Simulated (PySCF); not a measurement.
**CO2 (charge +1): geometry relaxation**

The run: geometry relaxation of CO2, charge +1, multiplicity 2, SMILES O=C=[O+]. Method and program: PBE0-D3(BJ)/def2-SVP geometry optimisation, gas phase (PySCF 2.14.0).

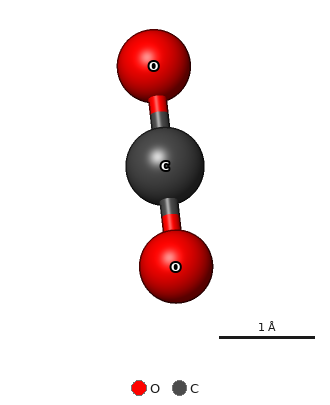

Fig. 1: The input geometry (ball-and-stick view, seen at an oblique angle).

### Key numbers

- outcome: converged
- total energy: −187.739109 hartree
- ⟨S²⟩: 0.788
- point group: Dinfh
- hardware: 1 CPU thread, shared host
- wall time: 1.3 s
- peak memory: 0.4 GiB

### Input file
```
{"job": {"xc": "PBE0", "basis": "def2-SVP", "d3": "d3bj", "grid": 1, "kind": "geom"}, "charge": 1, "multiplicity": 2}
O     -0.852011     1.059453    -0.004859
C     -0.083791     0.201801    -0.012492
O      0.684458    -0.655794    -0.020121
```

The first line tells a small driver script what to run in PySCF; the rest is the geometry in Å.

Run as:
```bash
OMP_NUM_THREADS=1 python <driver script> task.json out
```

### Log
```
step   0  E = -187.73764872  max force = 0.030774
step   1  E = -187.73910726  max force = 0.000502
step   2  E = -187.73910854  max force = 0.000245
optimisation converged
```

### Trajectory as extended XYZ (Å, eV, eV/Å), 3 frames, from step=0 to step=2
```
3
Properties=species:S:1:pos:R:3:forces:R:3 step=0 energy=-5108.60163
O    -0.8520    1.0595   -0.0049   -1.4345   1.5815   0.0120
C    -0.0838    0.2018   -0.0125   -0.0006   0.0010   0.0000
O     0.6845   -0.6558   -0.0201    1.4351  -1.5825  -0.0121
3
Properties=species:S:1:pos:R:3:forces:R:3 step=1 energy=-5108.64132
O    -0.8701    1.0687   -0.0059    0.0074  -0.0258  -0.0022
C    -0.0839    0.2019   -0.0125   -0.0002   0.0003   0.0000
O     0.7024   -0.6650   -0.0191   -0.0072   0.0255   0.0022
3
Properties=species:S:1:pos:R:3:forces:R:3 step=2 energy=-5108.64135
O    -0.8748    1.0642   -0.0070   -0.0031  -0.0126  -0.0019
C    -0.0839    0.2019   -0.0125   -0.0005   0.0005   0.0000
O     0.7070   -0.6605   -0.0180    0.0036   0.0121   0.0019
```

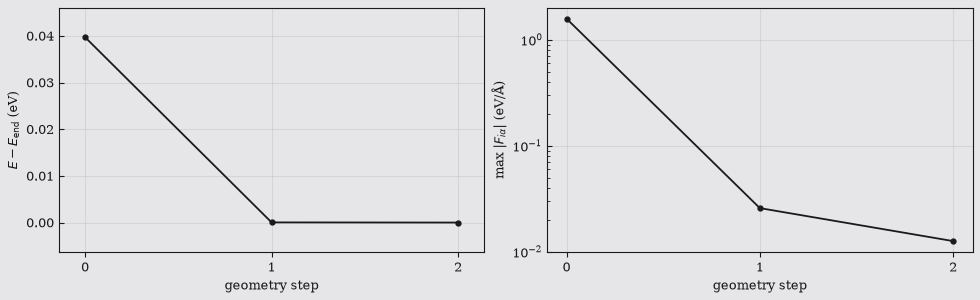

Fig. 2: Progress of the relaxation, step by step (steps are counted from 0).

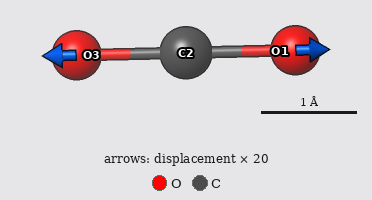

Fig. 3: The starting structure with the displacements as blue arrows, magnified 20 times (ball-and-stick view, seen at a tilt). The two geometries are laid on each other by the best rigid fit. Over 2 geometry steps the energy falls by 0.040 eV. Largest force component: 1.6 eV/Å at the start, 0.013 eV/Å at the end. The largest moves after the best rigid fit, 0.019 Å, are those of O1 and O3. C stays in place. Distances before and after: C2–O3 1.151 → 1.170 Å. (Atoms are counted from 1 in the order of the input.)
